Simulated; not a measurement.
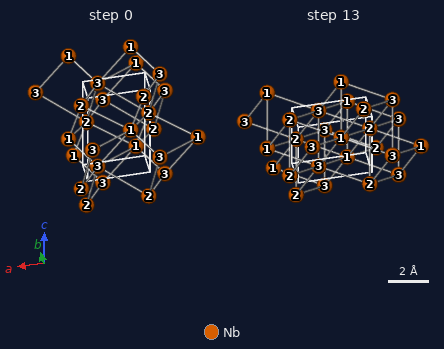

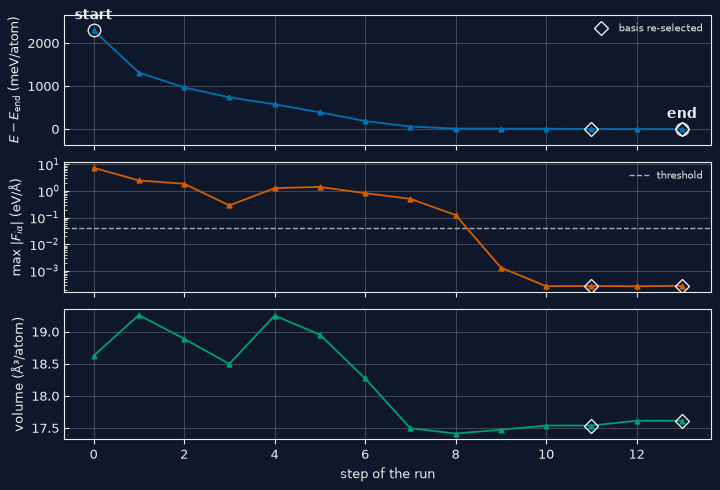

First and last geometry of a relaxation of a crystal of Nb (built on the trigonal selenium_152 type) (coarse preliminary run), with the history of the run. The picture is a ball-and-stick view of the cell of the calculation, seen from a free direction.

Case: trigonal selenium type (P3_121, No. 152).

Theory: DFT PBEsol, scalar-relativistic, plane waves, PAW.

The input:
```yaml
crystal:
  lattice:
    - [3.8454752001, 0.0, 0.0]
    - [-1.9227376001, 3.3302792129, 0.0]
    - [0.0, 0.0, 4.3628203413]
  atoms:
    - { symbol: Nb, position: [0.2254, 0.0, 0.3333333333] }
    - { symbol: Nb, position: [0.0, 0.2254, 0.6666666667] }
    - { symbol: Nb, position: [0.7746, 0.7746, 0.0] }
basis:
  ecutwfc: 420
kpoints:
  mp_grid: { grid: [6, 6, 4] }
hamiltonian:
  xc: pbesol
scf:
  occupations: { method: gaussian, width: 0.1 }
  lower_state_search: "off"
output:
  forces: true
  stress: true
  eigenvalues: true
relax:
  adjacent_minimum: "off"
  f_tol: 0.04
  max_steps: 70
  cell: { stress_tol: 0.4 }
```

Question: Did the run converge, and what did it change?

Answer: It converged. The largest moves relative to the cell, 0.49 Å, are those of Nb1, Nb2 and Nb3. Nb2 goes along +b. Cell: a = b 3.845 → 4.568 Å (+18.8 %), c 4.363 → 2.924 Å (−33.0 %). Volume −5.4 %. Among the contacts that change: Nb1–Nb1 4.363 → 2.924 Å, Nb1–Nb2 2.090 → 2.812 Å, Nb1–Nb2 (another image) 3.937 → 3.280 Å, Nb1–Nb2 (another image) 3.026 → 2.812 Å. Bond angles that change, for instance: Nb2–Nb1–Nb3 103.1° → 71.3°, Nb2–Nb1–Nb2 78.9° → 108.7°, Nb2–Nb1–Nb3 99.0° → 71.3°. The space group (tolerance 0.01 Å) goes from P3_121 (No. 152) to R-3m (No. 166). Over 11 accepted moves (13 points after the start) the energy falls by 2298 meV per atom. Largest force component: 7.5 eV/Å at the start, 0.00028 eV/Å at the end. The pressure goes from 32.12 to 0.03 GPa. The SCF was repeated twice at an unchanged geometry on a basis and grid sized afresh for the cell, which shifted the energy by 8.7 meV per atom at most. The run took roughly 26 core-seconds on a shared host.
